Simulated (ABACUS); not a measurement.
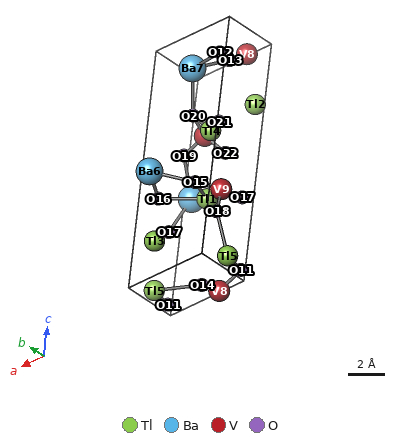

Fig. 1: The input geometry (ball-and-stick view of the cell of the calculation, seen at an oblique angle; atoms are numbered from 1 in the order of the input). An atom can appear more than once, as a periodic image.

## Band-structure run, with input and output: Ba2Tl5V3O12 (part 1 of 3)

- system: Ba2Tl5V3O12 (22 atoms in the cell)
- method: Kohn-Sham DFT of a periodic cell, PBE, SPMS ONCV 1.0 PBE, spin-polarised (ABACUS 3.10.1)

The structure was built on a prototype by a generator; it need not be a known phase. It belongs to a series of runs on one base structure; here: bands on the converged density.

**The input**
```
INPUT_PARAMETERS
suffix              Ba2Tl5V3O12
calculation         nscf
basis_type          pw
pseudo_dir          ./
symmetry            -1
dft_functional      pbe
ecutwfc             84.0
pseudo_rcut         7
nspin               2
nbands              127
ks_solver           dav
smearing_method     fd
smearing_sigma      0.00367493
scf_thr             1e-08
scf_nmax            100
mixing_type         broyden
mixing_beta         0.4
init_chg            file
pw_diag_thr         1e-07
out_band            1
kpar                8
```

**File STRU**
```
ATOMIC_SPECIES
Tl 204.3800 81_Tl_13_3.0_3.2_pbe_n_v1.0.upf
Ba 137.3270 56_Ba_10_2.8_2.8_pbe_n_v1.0.upf
V 50.9415 23_V_13_1.6_1.9_pbe_n_v1.0.upf
O 15.9990 08_O_6_1.2_1.4_pbe_n_v1.0.upf

LATTICE_CONSTANT
1.8897261246

LATTICE_VECTORS
6.0437000000 0.0954900000 -0.4538500000
-2.5758800000 5.5423000000 0.0296100000
-1.2131500000 -2.0613200000 13.9219600000

ATOMIC_POSITIONS
Direct

Tl
0.0
5
0.4836100000 0.2899100000 0.3837300000 1 1 1 mag 0
0.0831100000 0.0748500000 0.7486900000 1 1 1 mag 0
0.7727900000 0.8939800000 0.1771900000 1 1 1 mag 0
0.2979100000 0.6659900000 0.6010700000 1 1 1 mag 0
0.9720100000 0.4663600000 0.0474000000 1 1 1 mag 0

Ba
0.0
2
0.8825100000 0.0156100000 0.4732000000 1 1 1 mag 0
0.5788600000 0.7968800000 0.8892200000 1 1 1 mag 0

V
0.0
3
0.2693600000 0.1058000000 0.9846800000 1 1 1 mag 2
0.1162900000 0.5582000000 0.3391400000 1 1 1 mag 2
0.6080700000 0.3069600000 0.6655200000 1 1 1 mag 2

O
0.0
12
0.0245800000 0.0564700000 0.0435400000 1 1 1 mag 0
0.1636900000 0.8697500000 0.8875400000 1 1 1 mag 0
0.3358500000 0.3728900000 0.9381800000 1 1 1 mag 0
0.5330800000 0.1024200000 0.0489200000 1 1 1 mag 0
0.4267400000 0.6776200000 0.4006300000 1 1 1 mag 0
0.9519700000 0.6420200000 0.4121100000 1 1 1 mag 0
0.0069600000 0.2404100000 0.3256500000 1 1 1 mag 0
0.0837300000 0.6486500000 0.2303200000 1 1 1 mag 0
0.8589000000 0.3321400000 0.6165200000 1 1 1 mag 0
0.6367300000 0.5816300000 0.7239000000 1 1 1 mag 0
0.5634300000 0.0992000000 0.7442300000 1 1 1 mag 0
0.3498400000 0.2022600000 0.5686200000 1 1 1 mag 0
```

**File KPT**
```
K_POINTS
11
Line
0.00000000 0.00000000 -0.50000000 6 // X
0.00000000 0.00000000 0.00000000 6 // G
0.00000000 0.50000000 0.00000000 1 // Y
0.00000000 0.50000000 -0.50000000 6 // L
0.00000000 0.00000000 0.00000000 6 // G
0.50000000 -0.50000000 0.00000000 1 // Z
0.50000000 -0.50000000 -0.50000000 6 // N
0.00000000 0.00000000 0.00000000 6 // G
0.50000000 0.00000000 0.00000000 1 // M
0.50000000 0.00000000 -0.50000000 6 // R
0.00000000 0.00000000 0.00000000 1 // G
```

Machine: 8 threads of AMD EPYC (Zen 3), 24 GiB of memory available, shared host.

Launched with:
```bash
OMP_NUM_THREADS=1 mpirun -np 8 abacus > log
```

**Log**
```
ABACUS v3.10.1

               Atomic-orbital Based Ab-initio Computation at UStc

 ------------------------------------------------------------------------------------

 READING GENERAL INFORMATION
                           global_out_dir = OUT.Ba2Tl5V3O12/
                           global_in_card = INPUT
                               pseudo_dir = ./
                              orbital_dir =
                                    DSIZE = 8
                                    GSIZE = 1

 READING UNITCELL INFORMATION
                                    ntype = 4
                  lattice constant (Bohr) = 1.88973
              lattice constant (Angstrom) = 1

 READING ATOM TYPE 1
                               atom label = Tl
                      L=0, number of zeta = 1
                      L=1, number of zeta = 1
                      L=2, number of zeta = 1
             number of atom for this type = 5
               magnetization of element 1 = 0

 READING ATOM TYPE 2
                               atom label = Ba
                      L=0, number of zeta = 1
                      L=1, number of zeta = 1
                      L=2, number of zeta = 1
             number of atom for this type = 2
               magnetization of element 2 = 0

 READING ATOM TYPE 3
                               atom label = V
                      L=0, number of zeta = 1
                      L=1, number of zeta = 1
                      L=2, number of zeta = 1
             number of atom for this type = 3
               magnetization of element 3 = 2

 READING ATOM TYPE 4
                               atom label = O
                      L=0, number of zeta = 1
                      L=1, number of zeta = 1
                      L=2, number of zeta = 1
             number of atom for this type = 12
               magnetization of element 4 = 0

                        TOTAL ATOM NUMBER = 22
DIRECT COORDINATES
    atom                   x                   y                   z     mag                  vx                  vy                  vz
taud_Tl1            0.4836100000        0.2899100000        0.3837300000  0.0000        0.0000000000        0.0000000000        0.0000000000
taud_Tl2            0.0831100000        0.0748500000        0.7486900000  0.0000        0.0000000000        0.0000000000        0.0000000000
taud_Tl3            0.7727900000        0.8939800000        0.1771900000  0.0000        0.0000000000        0.0000000000        0.0000000000
taud_Tl4            0.2979100000        0.6659900000        0.6010700000  0.0000        0.0000000000        0.0000000000        0.0000000000
taud_Tl5            0.9720100000        0.4663600000        0.0474000000  0.0000        0.0000000000        0.0000000000        0.0000000000
taud_Ba1            0.8825100000        0.0156100000        0.4732000000  0.0000        0.0000000000        0.0000000000        0.0000000000
taud_Ba2            0.5788600000        0.7968800000        0.8892200000  0.0000        0.0000000000        0.0000000000        0.0000000000
taud_V1            0.2693600000        0.1058000000        0.9846800000  2.0000        0.0000000000        0.0000000000        0.0000000000
taud_V2            0.1162900000        0.5582000000        0.3391400000  2.0000        0.0000000000        0.0000000000        0.0000000000
taud_V3            0.6080700000        0.3069600000        0.6655200000  2.0000        0.0000000000        0.0000000000        0.0000000000
taud_O1            0.0245800000        0.0564700000        0.0435400000  0.0000        0.0000000000        0.0000000000        0.0000000000
taud_O2            0.1636900000        0.8697500000        0.8875400000  0.0000        0.0000000000        0.0000000000        0.0000000000
taud_O3            0.3358500000        0.3728900000        0.9381800000  0.0000        0.0000000000        0.0000000000        0.0000000000
taud_O4            0.5330800000        0.1024200000        0.0489200000  0.0000        0.0000000000        0.0000000000        0.0000000000
taud_O5            0.4267400000        0.6776200000        0.4006300000  0.0000        0.0000000000        0.0000000000        0.0000000000
taud_O6            0.9519700000        0.6420200000        0.4121100000  0.0000        0.0000000000        0.0000000000        0.0000000000
taud_O7            0.0069600000        0.2404100000        0.3256500000  0.0000        0.0000000000        0.0000000000        0.0000000000
taud_O8            0.0837300000        0.6486500000        0.2303200000  0.0000        0.0000000000        0.0000000000        0.0000000000
taud_O9            0.8589000000        0.3321400000        0.6165200000  0.0000        0.0000000000        0.0000000000        0.0000000000
taud_O10           0.6367300000        0.5816300000        0.7239000000  0.0000        0.0000000000        0.0000000000        0.0000000000
taud_O11           0.5634300000        0.0992000000        0.7442300000  0.0000        0.0000000000        0.0000000000        0.0000000000
taud_O12           0.3498400000        0.2022600000        0.5686200000  0.0000        0.0000000000        0.0000000000        0.0000000000

                          Volume (Bohr^3) = 3135.67
                             Volume (A^3) = 464.658

 Lattice vectors: (Cartesian coordinate: in unit of a_0)
              +6.0437            +0.09549            -0.45385
             -2.57588             +5.5423            +0.02961
             -1.21315            -2.06132             +13.922
 Reciprocal vectors: (Cartesian coordinate: in unit of 2 pi/a_0)
            +0.166188          +0.0771005          +0.0258972
         -0.000847672           +0.179895          +0.0265618
          +0.00541947         +0.00213083          +0.0726167
 The esolver type has been set to : ksdft_pw

                PAO radial cut off (Bohr) = 7

 Read in pseudopotential file is 81_Tl_13_3.0_3.2_pbe_n_v1.0.upf
                     pseudopotential type = NC
          exchange-correlation functional = PBE
                 nonlocal core correction = 1
                        valence electrons = 13
                                     lmax = 2
                           number of zeta = 3
                     number of projectors = 6
                           L of projector = 0
                           L of projector = 0
                           L of projector = 1
                           L of projector = 1
                           L of projector = 2
                           L of projector = 2
                PAO radial cut off (Bohr) = 7

 Read in pseudopotential file is 56_Ba_10_2.8_2.8_pbe_n_v1.0.upf
                     pseudopotential type = NC
          exchange-correlation functional = PBE
                 nonlocal core correction = 1
                        valence electrons = 10
                                     lmax = 3
                           number of zeta = 3
                     number of projectors = 8
                           L of projector = 0
                           L of projector = 0
                           L of projector = 1
                           L of projector = 1
                           L of projector = 2
                           L of projector = 2
                           L of projector = 3
                           L of projector = 3
                PAO radial cut off (Bohr) = 7

 Read in pseudopotential file is 23_V_13_1.6_1.9_pbe_n_v1.0.upf
                     pseudopotential type = NC
          exchange-correlation functional = PBE
                 nonlocal core correction = 1
                        valence electrons = 13
                                     lmax = 2
                           number of zeta = 4
                     number of projectors = 6
                           L of projector = 0
                           L of projector = 0
                           L of projector = 1
                           L of projector = 1
                           L of projector = 2
                           L of projector = 2
                PAO radial cut off (Bohr) = 7

 Read in pseudopotential file is 08_O_6_1.2_1.4_pbe_n_v1.0.upf
                     pseudopotential type = NC
          exchange-correlation functional = PBE
                 nonlocal core correction = 1
                        valence electrons = 6
                                     lmax = 2
                           number of zeta = 2
                     number of projectors = 5
                           L of projector = 0
                           L of projector = 0
                           L of projector = 1
                           L of projector = 1
                           L of projector = 2
     initial pseudo atomic orbital number = 133
 The readin total magnetization is 6

 SETUP THE ELECTRONS NUMBER
            electron number of element Tl = 13
      total electron number of element Tl = 65
            electron number of element Ba = 10
      total electron number of element Ba = 20
             electron number of element V = 13
       total electron number of element V = 39
             electron number of element O = 6
       total electron number of element O = 72
            AUTOSET number of electrons:  = 196
                           occupied bands = 98
                                   NBANDS = 127
                                   NLOCAL = 198

%%%%%%%%%%%%%%%%%%%%%%%%%%%%%%%%%%%%%%%%%%%%%%%%%%%%%%%%%%%%%%%%%%%%%%%%%%%%%%%%%%%%%%%%%%%%%%%%%%%%%%%%%%
 Warning: the number of valence electrons in pseudopotential > 3 for Tl: [Xe] 4f14 5d10 6s2 6p1
 Warning: the number of valence electrons in pseudopotential > 2 for Ba: [Xe] 6s2
 Warning: the number of valence electrons in pseudopotential > 5 for V: [Ar] 3d3 4s2
 Pseudopotentials with additional electrons can yield (more) accurate outcomes, but may be less efficient.
 If you're confident that your chosen pseudopotential is appropriate, you can safely ignore this warning.
%%%%%%%%%%%%%%%%%%%%%%%%%%%%%%%%%%%%%%%%%%%%%%%%%%%%%%%%%%%%%%%%%%%%%%%%%%%%%%%%%%%%%%%%%%%%%%%%%%%%%%%%%%

 SETUP THE PLANE WAVE BASIS
 energy cutoff for charge/potential (unit:Ry) = 336
            fft grid for charge/potential = [ 72, 72, 160 ]
                        fft grid division = [ 1, 1, 1 ]
        big fft grid for charge/potential = [ 72, 72, 160 ]
                                     nbxx = 829440
                                     nrxx = 829440

 SETUP PLANE WAVES FOR CHARGE/POTENTIAL
                    number of plane waves = 326209
                         number of sticks = 3233

 PARALLEL PW FOR CHARGE/POTENTIAL
     PROC   COLUMNS(POT)             PW
        1           3233         326209
 --------------- sum -------------------
        1           3233         326209
                            number of |g| = 163101
                                  max |g| = 30.3929
                                  min |g| = 0

----------- Double Check Mixing Parameters Begin ------------
mixing_type: broyden
mixing_beta: 0.4
mixing_gg0: 1
mixing_gg0_min: 0.1
mixing_beta_mag: 1.6
mixing_gg0_mag: 0
mixing_ndim: 8
----------- Double Check Mixing Parameters End ------------

 SETUP K-POINTS
                                    nspin = 2
                                   nkstot = 46
K-POINTS DIRECT COORDINATES
 KPOINTS    DIRECT_X    DIRECT_Y    DIRECT_Z  WEIGHT
       1  0.00000000  0.00000000 -0.50000000  1.0000
       2  0.00000000  0.00000000 -0.41666667  1.0000
       3  0.00000000  0.00000000 -0.33333333  1.0000
       4  0.00000000  0.00000000 -0.25000000  1.0000
       5  0.00000000  0.00000000 -0.16666667  1.0000
       6  0.00000000  0.00000000 -0.08333333  1.0000
       7  0.00000000  0.00000000  0.00000000  1.0000
       8  0.00000000  0.08333333  0.00000000  1.0000
       9  0.00000000  0.16666667  0.00000000  1.0000
      10  0.00000000  0.25000000  0.00000000  1.0000
      11  0.00000000  0.33333333  0.00000000  1.0000
      12  0.00000000  0.41666667  0.00000000  1.0000
      13  0.00000000  0.50000000  0.00000000  1.0000
      14  0.00000000  0.50000000 -0.50000000  1.0000
      15  0.00000000  0.41666667 -0.41666667  1.0000
      16  0.00000000  0.33333333 -0.33333333  1.0000
      17  0.00000000  0.25000000 -0.25000000  1.0000
      18  0.00000000  0.16666667 -0.16666667  1.0000
      19  0.00000000  0.08333333 -0.08333333  1.0000
      20  0.00000000  0.00000000  0.00000000  1.0000
      21  0.08333333 -0.08333333  0.00000000  1.0000
      22  0.16666667 -0.16666667  0.00000000  1.0000
      23  0.25000000 -0.25000000  0.00000000  1.0000
      24  0.33333333 -0.33333333  0.00000000  1.0000
      25  0.41666667 -0.41666667  0.00000000  1.0000
      26  0.50000000 -0.50000000  0.00000000  1.0000
      27  0.50000000 -0.50000000 -0.50000000  1.0000
      28  0.41666667 -0.41666667 -0.41666667  1.0000
      29  0.33333333 -0.33333333 -0.33333333  1.0000
      30  0.25000000 -0.25000000 -0.25000000  1.0000
[... 16 further k points ...]

           k-point number in this process = 6
       minimum distributed K point number = 5
                             nks(nspin=2) = 12
                          nkstot(nspin=2) = 92

[... K-POINTS CARTESIAN COORDINATES: 12 rows ...]

[... K-POINTS DIRECT COORDINATES: 12 rows ...]

 SETUP PLANE WAVES FOR WAVE FUNCTIONS
     energy cutoff for wavefunc (unit:Ry) = 84
              fft grid for wave functions = [ 72, 72, 160 ]
                    number of plane waves = 42411
                         number of sticks = 829

 PARALLEL PW FOR WAVE FUNCTIONS
     PROC   COLUMNS(POT)             PW
        1            829          42411
 --------------- sum -------------------
        1            829          42411

 SETUP NONLOCAL PSEUDOPOTENTIALS IN PLANE WAVE BASIS
 Tl non-local projectors:
 projector 1 L=0
 projector 2 L=0
 projector 3 L=1
 projector 4 L=1
 projector 5 L=2
 projector 6 L=2
 Ba non-local projectors:
 projector 1 L=0
 projector 2 L=0
 projector 3 L=1
 projector 4 L=1
 projector 5 L=2
 projector 6 L=2
 projector 7 L=3
 projector 8 L=3
 V non-local projectors:
 projector 1 L=0
 projector 2 L=0
 projector 3 L=1
 projector 4 L=1
 projector 5 L=2
 projector 6 L=2
 O non-local projectors:
 projector 1 L=0
 projector 2 L=0
 projector 3 L=1
 projector 4 L=1
 projector 5 L=2
      TOTAL NUMBER OF NONLOCAL PROJECTORS = 364

 Init Non-Local PseudoPotential table :
 Init Non-Local-Pseudopotential done.

                                     npwx = 40792

 Make real space PAO into reciprocal space.
       max mesh points in Pseudopotential = 701
     dq(describe PAO in reciprocal space) = 0.01
                                    max q = 1104

 number of pseudo atomic orbitals for Tl is 3
WARNING: norm of atomic wavefunction # 1 of atomic type Tl is 0.999998, renormalized
WARNING: norm of atomic wavefunction # 2 of atomic type Tl is 0.99965, renormalized
WARNING: norm of atomic wavefunction # 3 of atomic type Tl is 0.974212, renormalized
```

Cost: the ABACUS run behind this (22 atoms in its input, one SCF iteration) took 15 min of wall time on 8 MPI ranks of AMD EPYC 7B13 (Zen 3). The machine was shared with other jobs, which can slow a run.
